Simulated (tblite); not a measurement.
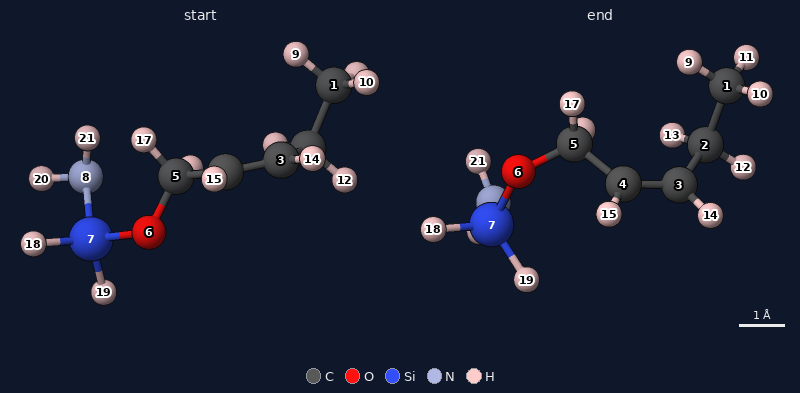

The structure of C5H13NOSi before (left) and after (right) a relaxation, at one scale.

Style: ball-and-stick. Shown from a free direction.

Method: tblite 0.8.0, GFN2-xTB geometry optimisation, gas phase. 

> Summarise the run.

The largest moves after the best rigid fit, 1.55 Å, are those of O and H atoms. By element the largest moves are H 1.55 Å, O 1.54 Å, C 0.74 Å, N 0.62 Å, Si 0.51 Å. Among the contacts that change: N–Si 1.813 → 1.729 Å, O–Si 1.702 → 1.620 Å, H–N 1.062 → 1.006 Å, C–C 1.459 → 1.498 Å. Bond angles that change, for instance: O–Si–H 111.7° → 97.5°, C–O–Si 114.1° → 128.0°, Si–N–H 105.0° → 118.5°. Among other motions, groups turn about C–O by about 105°, O–Si by about 65°, C–C by about 35°. Over 185 geometry steps the energy falls by 20.6 kcal/mol. Cost: 4.8 s on 1 thread of Intel(R) Xeon(R) Processor @ 2.50GHz, with other jobs on the host.
